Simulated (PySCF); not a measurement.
## Excited-state calculation of GaH3O

The run: excited-state calculation of GaH3O, SMILES [OH][GaH2]. Method and program: TDDFT (OLYP)/pcseg-2, RKS, sfX2C (PySCF 2.14.0).

The geometry was optimised with SVWN5/SBKJC.

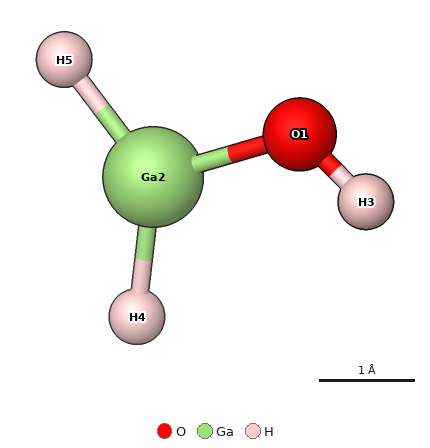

*The structure (ball-and-stick view, seen at a tilt; atoms are numbered from 1 in the order of the input). Sticks mark near contacts.*

Bond lengths as drawn: Ga–H 1.55 to 1.56 Å, Ga–O 1.79 Å and H–O 1.00 Å.

Summary

```csv
quantity,value
outcome,converged
total energy,−2017.687701 hartree
basis functions,115
HOMO,−7.02 eV
LUMO,−1.77 eV
dipole moment,1.48 D
lowest excitation,5.35 eV
hardware,"1 thread of Intel Xeon @ 2.50GHz (Skylake/Cascade Lake), 189 GiB of memory available, shared host"
wall time,93 s
peak memory,0.68 GiB
```

Input file (job.py)
```python
from pyscf import gto, dft, tdscf

mol = gto.M(
    atom=[
    ('O', (0.671634, -0.809243, 0.691836)),
    ('Ga', (-0.078725, 0.475581, -0.309953)),
    ('H', (0.189719, -1.679459, 0.771158)),
    ('H', (-1.440071, 0.162656, -0.997395)),
    ('H', (0.823484, 1.738175, -0.303586)),
],
    basis='pcseg-2',
    spin=0,
    verbose=3,
    max_memory=1860,
)

myscf = dft.RKS(mol)
myscf.xc = 'olyp'
myscf = myscf.sfx2c1e()
myscf.kernel()

energy = myscf.e_tot
print(f'total energy: {energy:.8f} hartree')

td = myscf.TDDFT()
td.nstates = 5
td.kernel()
td.analyze()
roots = td.e * 27.211386
osc = td.oscillator_strength()
print('state   eV      nm      f')
for i, (w, f) in enumerate(zip(roots, osc), 1):
    print('%3d %9.4f %8.1f %9.5f' % (i, w, 1239.842 / w, f))
```

Launched with:
```bash
OMP_NUM_THREADS=1 python job.py
```

What the program printed
```
converged SCF energy = -2017.68770088015
total energy: -2017.68770088 hartree
Excitation energies (eV)
[5.35361074 5.84916301 6.12531324 6.56679665 6.57596123]

** Singlet excitation energies and oscillator strengths **
state   eV      nm      f
  1    5.3536    231.6   0.00170
  2    5.8492    212.0   0.02075
  3    6.1253    202.4   0.00519
  4    6.5668    188.8   0.02766
  5    6.5760    188.5   0.03480
```

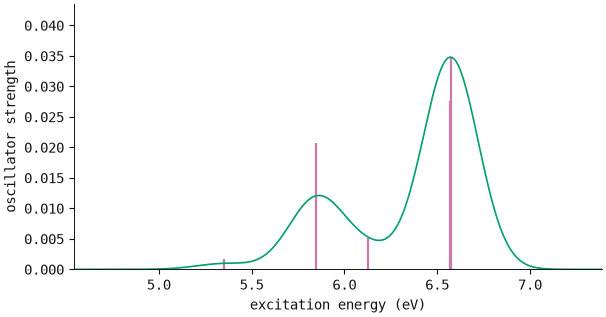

*Computed excitations as sticks (degenerate states added up, dark ones marked on the axis), with a Gaussian envelope of 0.35 eV full width at half maximum, scaled to the tallest.*

Of the 5 states the lowest lies at 5.35 eV (f = 0.002); the strongest line is at 6.58 eV, or 189 nm (f = 0.035).

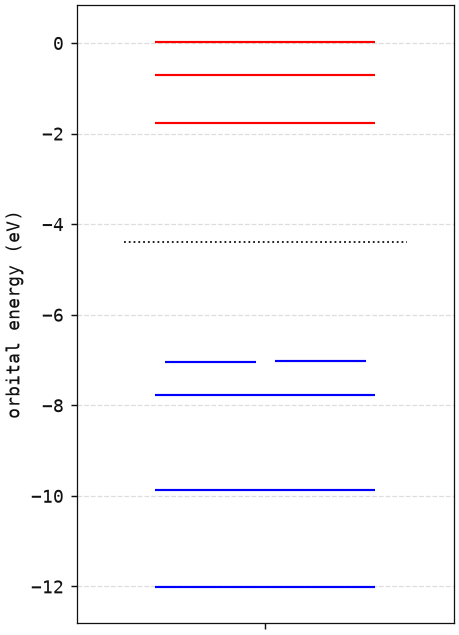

*Orbital energies near the frontier; the dotted line parts filled from empty levels, and levels within 0.02 eV of each other stand side by side.*

Highest filled −7.02 eV, lowest empty −1.77 eV, 5.25 eV apart.
